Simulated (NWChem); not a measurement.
**Energy and gradient calculation of Si2HCl3F2 (part 1 of 3)**

The run: energy and gradient calculation of Si2HCl3F2, SMILES F[Si](F)(Cl)[SiH](Cl)Cl. Method and program: MP2/3-21G, RHF (NWChem 7.3.0).

The geometry comes from this level: PBE0-D4/def2-TZVP.

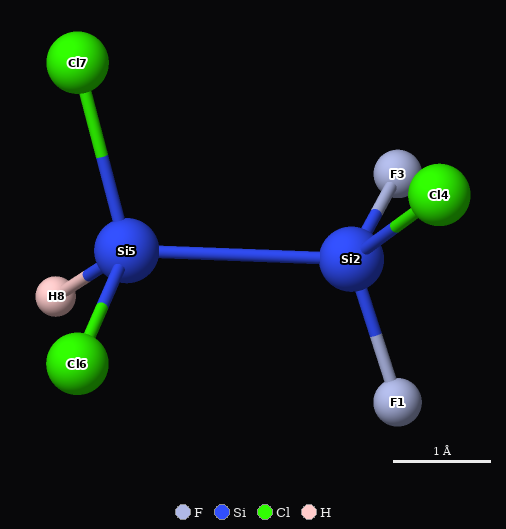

**Figure 1.** The structure (ball-and-stick view, seen at a tilt; atoms are numbered from 1 in the order of the input). Bond lengths as drawn: Cl–Si 2.02 to 2.04 Å, F–Si 1.58 Å, H–Si 1.48 Å and Si–Si 2.34 Å.

### Key numbers

| quantity | value |
| --- | --- |
| outcome | converged |
| total energy | −2145.774160 hartree |
| SCF energy | −2145.307853 hartree |
| correlation energy | −0.466307 hartree |
| basis functions | 85 |
| largest force | 2.840 eV/Å |
| HOMO of the SCF reference | −12.36 eV |
| LUMO of the SCF reference | 1.60 eV |
| hardware | 1 thread of Intel Xeon (Granite Rapids), 16 GiB of memory available, shared host |
| wall time | 13 s |
| peak memory | 0.25 GiB |

### Input
```
start cl3f2hsi2
title "Cl3F2HSi2 gradient"
memory total 2200 mb
geometry units angstrom noautosym nocenter noautoz
   F       -0.505600       0.353600      -2.237100
   Si      -0.512800      -0.524100      -0.920800
   F        0.111600      -1.927100      -1.300900
   Cl      -2.428000      -0.800600      -0.331900
   Si       0.738900       0.505800       0.762500
   Cl      -0.142700       2.300700       1.169100
   Cl       0.678300      -0.709700       2.400500
   H        2.152500       0.744200       0.402700
end
basis spherical bse
   * library 3-21G
end
scf
   thresh 1e-08
   maxiter 80
end
mp2
   freeze core 27
   tight
end
task mp2 gradient
```

Command:
```bash
nwchem cl3f2hsi2.nw > cl3f2hsi2.out
```

### What the program printed
```
Northwest Computational Chemistry Package (NWChem) 7.3.0
             --------------------------------------------------------

           Job information
           ---------------

    nwchem branch   = 7.3.0
    use scalapack   = T
    input           = cl3f2hsi2.nw
    prefix          = cl3f2hsi2.
    data base       = ./cl3f2hsi2.db
    status          = startup
    nproc           =        1

           Memory information
           ------------------

    heap     =     72089596 doubles =      550.0 Mbytes
    stack    =     72089601 doubles =      550.0 Mbytes
    global   =    144179200 doubles =     1100.0 Mbytes (distinct from heap & stack)
    total    =    288358397 doubles =     2200.0 Mbytes
    verify   = yes
    hardfail = no

           Directory information
           ---------------------

  0 permanent = .
  0 scratch   = .

                                NWChem Input Module
                                -------------------

                                Cl3F2HSi2 gradient
                                ------------------

 Scaling coordinates for geometry "geometry" by  1.889725989
 (inverse scale =  0.529177249)

                             Geometry "geometry" -> ""
                             -------------------------

 Output coordinates in angstroms (scale by  1.889725989 to convert to a.u.)

  No.       Tag          Charge          X              Y              Z
 ---- ---------------- ---------- -------------- -------------- --------------
    1 F                    9.0000    -0.50560000     0.35360000    -2.23710000
    2 Si                  14.0000    -0.51280000    -0.52410000    -0.92080000
    3 F                    9.0000     0.11160000    -1.92710000    -1.30090000
    4 Cl                  17.0000    -2.42800000    -0.80060000    -0.33190000
    5 Si                  14.0000     0.73890000     0.50580000     0.76250000
    6 Cl                  17.0000    -0.14270000     2.30070000     1.16910000
    7 Cl                  17.0000     0.67830000    -0.70970000     2.40050000
    8 H                    1.0000     2.15250000     0.74420000     0.40270000

      Atomic Mass
      -----------

      F                 18.998400
      Si                27.976930
      Cl                34.968850
      H                  1.007825

 Effective nuclear repulsion energy (a.u.)     745.2010337948

            Nuclear Dipole moment (a.u.)
            ----------------------------
        X                 Y               Z
 ---------------- ---------------- ----------------
   -57.4455913542    -0.4472981415    40.4125461562

            XYZ format geometry
            -------------------
     8
 geometry
 F                    -0.50560000     0.35360000    -2.23710000
 Si                   -0.51280000    -0.52410000    -0.92080000
 F                     0.11160000    -1.92710000    -1.30090000
 Cl                   -2.42800000    -0.80060000    -0.33190000
 Si                    0.73890000     0.50580000     0.76250000
 Cl                   -0.14270000     2.30070000     1.16910000
 Cl                    0.67830000    -0.70970000     2.40050000
 H                     2.15250000     0.74420000     0.40270000

 ==============================================================================
                                internuclear distances
 ------------------------------------------------------------------------------
       center one      |      center two      | atomic units |  angstroms
 ------------------------------------------------------------------------------
    2 Si               |   1 F                |     2.98974  |     1.58210
    3 F                |   2 Si               |     2.98957  |     1.58201
    4 Cl               |   2 Si               |     3.82232  |     2.02268
    5 Si               |   2 Si               |     4.41604  |     2.33687
    6 Cl               |   5 Si               |     3.85625  |     2.04064
    7 Cl               |   5 Si               |     3.85622  |     2.04063
    8 H                |   5 Si               |     2.79306  |     1.47802
 ------------------------------------------------------------------------------
                         number of included internuclear distances:          7
 ==============================================================================

 ==============================================================================
                                 internuclear angles
 ------------------------------------------------------------------------------
        center 1       |       center 2       |       center 3       |  degrees
 ------------------------------------------------------------------------------
    1 F                |   2 Si               |   3 F                |   106.88
    1 F                |   2 Si               |   4 Cl               |   108.81
    1 F                |   2 Si               |   5 Si               |   110.63
    3 F                |   2 Si               |   4 Cl               |   108.81
    3 F                |   2 Si               |   5 Si               |   110.64
    4 Cl               |   2 Si               |   5 Si               |   110.96
    2 Si               |   5 Si               |   6 Cl               |   107.44
    2 Si               |   5 Si               |   7 Cl               |   107.44
    2 Si               |   5 Si               |   8 H                |   114.08
    6 Cl               |   5 Si               |   7 Cl               |   110.56
    6 Cl               |   5 Si               |   8 H                |   108.65
    7 Cl               |   5 Si               |   8 H                |   108.66
 ------------------------------------------------------------------------------
                            number of included internuclear angles:         12
 ==============================================================================

 Summary of "ao basis" -> "" (spherical)
 ------------------------------------------------------------------------------
       Tag                 Description            Shells   Functions and Types
 ---------------- ------------------------------  ------  ---------------------
 *                           3-21G                    on all atoms

                      Basis "ao basis" -> "ao basis" (spherical)
                      -----
  [basis functions not shown]

 Summary of "ao basis" -> "ao basis" (spherical)
 ------------------------------------------------------------------------------
       Tag                 Description            Shells   Functions and Types
 ---------------- ------------------------------  ------  ---------------------
 F                           3-21G                   5        9   3s2p
 Si                          3-21G                   7       13   4s3p
 Cl                          3-21G                   7       13   4s3p
 H                           3-21G                   2        2   2s

                                 NWChem SCF Module
                                 -----------------

                                Cl3F2HSi2 gradient

  ao basis        = "ao basis"
  functions       =    85
  atoms           =     8
  closed shells   =    49
  open shells     =     0
  charge          =   0.00
  wavefunction    = RHF
  input vectors   = atomic
  output vectors  = ./cl3f2hsi2.movecs
  use symmetry    = F
  symmetry adapt  = F

 Summary of "ao basis" -> "ao basis" (spherical)
 ------------------------------------------------------------------------------
       Tag                 Description            Shells   Functions and Types
 ---------------- ------------------------------  ------  ---------------------
 F                           3-21G                   5        9   3s2p
 Si                          3-21G                   7       13   4s3p
 Cl                          3-21G                   7       13   4s3p
 H                           3-21G                   2        2   2s

 Forming initial guess at       0.0s

      Superposition of Atomic Density Guess
      -------------------------------------

 Sum of atomic energies:       -2144.73011752

      Non-variational initial energy
      ------------------------------

 Total energy =   -2146.345930
 1-e energy   =   -4461.392027
 2-e energy   =    1569.845063
 HOMO         =      -0.306761
 LUMO         =       0.057208

 Starting SCF solution at       0.2s

 ----------------------------------------------
         Quadratically convergent ROHF

 Convergence threshold     :          1.000E-08
 Maximum no. of iterations :           80
 Final Fock-matrix accuracy:          1.000E-10
 ----------------------------------------------

              iter       energy          gnorm     gmax       time
             ----- ------------------- --------- --------- --------
                 1    -2145.1866084523  1.25D+00  3.22D-01      0.5
                 2    -2145.3009631093  3.05D-01  8.72D-02      1.1
                 3    -2145.3078046608  1.82D-02  4.03D-03      1.7
                 4    -2145.3078528502  9.55D-05  2.94D-05      2.8
                 5    -2145.3078528516  7.97D-09  2.14D-09      4.8

       Final RHF  results
       ------------------

         Total SCF energy =  -2145.307852851629
      One-electron energy =  -4458.109142592272
      Two-electron energy =   1567.600255945887
 Nuclear repulsion energy =    745.201033794755

        Time for solution =      4.6s

             Final eigenvalues
             -----------------

              1
    1 -104.1451
    2 -104.1443
    3 -104.1442
    4  -68.4950
    5  -68.4319
    6  -26.2117
    7  -26.2112
    8  -10.5424
    9  -10.5406
   10  -10.5402
   11   -8.0055
   12   -8.0036
   13   -8.0035
   14   -8.0011
   15   -8.0011
   16   -7.9994
   17   -7.9993
   18   -7.9992
   19   -7.9991
   20   -6.2957
   21   -6.2484
   22   -4.3929
   23   -4.3912
   24   -4.3910
   25   -4.3442
   26   -4.3428
   27   -4.3416
   28   -1.6522
   29   -1.6283
   30   -1.1797
   31   -1.1661
   32   -1.1420
   33   -0.8393
   34   -0.7756
   35   -0.7369
   36   -0.7260
   37   -0.7187
   38   -0.6859
   39   -0.6727
   40   -0.6250
   41   -0.5939
   42   -0.5790
   43   -0.5637
   44   -0.5218
   45   -0.5213
   46   -0.5100
   47   -0.5004
   48   -0.4956
   49   -0.4541
   50    0.0588
   51    0.0644
   52    0.1088
   53    0.1729
   54    0.2050
   55    0.2309
   56    0.2733
   57    0.3678
   58    0.4026
   59    0.4398

                       ROHF Final Molecular Orbital Analysis
                       -------------------------------------

 Vector   30  Occ=2.000000D+00  E=-1.179651D+00
              MO Center=  1.1D-01,  6.0D-01,  1.4D+00, r^2= 3.7D+00
   Bfn.  Coefficient  Atom+Function         Bfn.  Coefficient  Atom+Function
  ----- ------------  ---------------      ----- ------------  ---------------
    63      0.351475  6 Cl s                 76      0.351491  7 Cl s
    67      0.329299  6 Cl s                 80      0.329316  7 Cl s
    59     -0.287229  6 Cl s                 72     -0.287242  7 Cl s
    50      0.168598  5 Si s                 37      0.159865  4 Cl s
    41      0.155716  4 Cl s

 Vector   31  Occ=2.000000D+00  E=-1.166123D+00
              MO Center= -1.9D+00, -6.1D-01, -2.1D-01, r^2= 2.3D+00
   Bfn.  Coefficient  Atom+Function         Bfn.  Coefficient  Atom+Function
  ----- ------------  ---------------      ----- ------------  ---------------
    37      0.515783  4 Cl s                 41      0.501760  4 Cl s
    33     -0.423098  4 Cl s

 Vector   32  Occ=2.000000D+00  E=-1.141968D+00
              MO Center=  3.2D-01,  7.6D-01,  1.7D+00, r^2= 3.2D+00
   Bfn.  Coefficient  Atom+Function         Bfn.  Coefficient  Atom+Function
  ----- ------------  ---------------      ----- ------------  ---------------
    63      0.397806  6 Cl s                 76     -0.397725  7 Cl s
    67      0.390641  6 Cl s                 80     -0.390559  7 Cl s
    59     -0.326405  6 Cl s                 72      0.326339  7 Cl s

 Vector   33  Occ=2.000000D+00  E=-8.392616D-01
              MO Center= -1.8D-01, -4.2D-01, -8.8D-01, r^2= 3.8D+00
   Bfn.  Coefficient  Atom+Function         Bfn.  Coefficient  Atom+Function
  ----- ------------  ---------------      ----- ------------  ---------------
    15      0.367160  2 Si s                 30      0.218305  3 F  py
    11     -0.214240  2 Si s                 26      0.206043  3 F  py
    54      0.205829  5 Si s                  9      0.201309  1 F  pz
     5      0.194371  1 F  pz                 6     -0.173991  1 F  s
    28     -0.174018  3 F  s                 50      0.174323  5 Si s

 Vector   34  Occ=2.000000D+00  E=-7.755673D-01
              MO Center=  2.7D-01, -4.7D-02, -2.8D-01, r^2= 5.2D+00
   Bfn.  Coefficient  Atom+Function         Bfn.  Coefficient  Atom+Function
  ----- ------------  ---------------      ----- ------------  ---------------
    50      0.279382  5 Si s                 54      0.241308  5 Si s
     8      0.217859  1 F  py                46     -0.204086  5 Si s
     4      0.200670  1 F  py                67     -0.166520  6 Cl s
    80     -0.166495  7 Cl s                 30     -0.161858  3 F  py
    18      0.157619  2 Si pz                29      0.157028  3 F  px

 Vector   35  Occ=2.000000D+00  E=-7.368630D-01
              MO Center= -2.3D-01, -7.7D-01, -1.7D+00, r^2= 2.2D+00
   Bfn.  Coefficient  Atom+Function         Bfn.  Coefficient  Atom+Function
  ----- ------------  ---------------      ----- ------------  ---------------
     9      0.359319  1 F  pz                 5      0.325573  1 F  pz
    30     -0.251325  3 F  py                17      0.232955  2 Si py
    26     -0.230171  3 F  py                31     -0.226239  3 F  pz
    27     -0.202942  3 F  pz                29      0.159233  3 F  px

 Vector   36  Occ=2.000000D+00  E=-7.259737D-01
              MO Center= -4.1D-01, -7.5D-01, -1.5D+00, r^2= 2.7D+00
   Bfn.  Coefficient  Atom+Function         Bfn.  Coefficient  Atom+Function
  ----- ------------  ---------------      ----- ------------  ---------------
     7      0.352390  1 F  px                 3      0.326053  1 F  px
    41      0.280632  4 Cl s                 29      0.277533  3 F  px
    25      0.257837  3 F  px                20      0.227172  2 Si px
    30      0.192269  3 F  py                26      0.178355  3 F  py
    16      0.152166  2 Si px

 Vector   37  Occ=2.000000D+00  E=-7.187485D-01
              MO Center=  7.3D-02, -3.8D-01, -9.5D-01, r^2= 4.7D+00
   Bfn.  Coefficient  Atom+Function         Bfn.  Coefficient  Atom+Function
  ----- ------------  ---------------      ----- ------------  ---------------
    54      0.355106  5 Si s                 31     -0.312107  3 F  pz
    27     -0.280125  3 F  pz                 8     -0.260504  1 F  py
     4     -0.238095  1 F  py                19     -0.231569  2 Si s
    22     -0.211674  2 Si pz                 9     -0.205804  1 F  pz
     5     -0.182071  1 F  pz

 Vector   38  Occ=2.000000D+00  E=-6.859172D-01
              MO Center= -2.1D-01, -7.8D-01, -1.8D+00, r^2= 2.1D+00
   Bfn.  Coefficient  Atom+Function         Bfn.  Coefficient  Atom+Function
  ----- ------------  ---------------      ----- ------------  ---------------
    29     -0.395623  3 F  px                 7      0.382624  1 F  px
    25     -0.337863  3 F  px                 3      0.326743  1 F  px
     8      0.180537  1 F  py                 4      0.154760  1 F  py

 Vector   39  Occ=2.000000D+00  E=-6.726794D-01
              MO Center= -2.2D-01, -7.8D-01, -1.7D+00, r^2= 2.2D+00
   Bfn.  Coefficient  Atom+Function         Bfn.  Coefficient  Atom+Function
  ----- ------------  ---------------      ----- ------------  ---------------
     8      0.385677  1 F  py                 4      0.334532  1 F  py
    31     -0.315255  3 F  pz                30      0.295670  3 F  py
    27     -0.282166  3 F  pz                26      0.249967  3 F  py
     7     -0.192434  1 F  px                 3     -0.169290  1 F  px
```
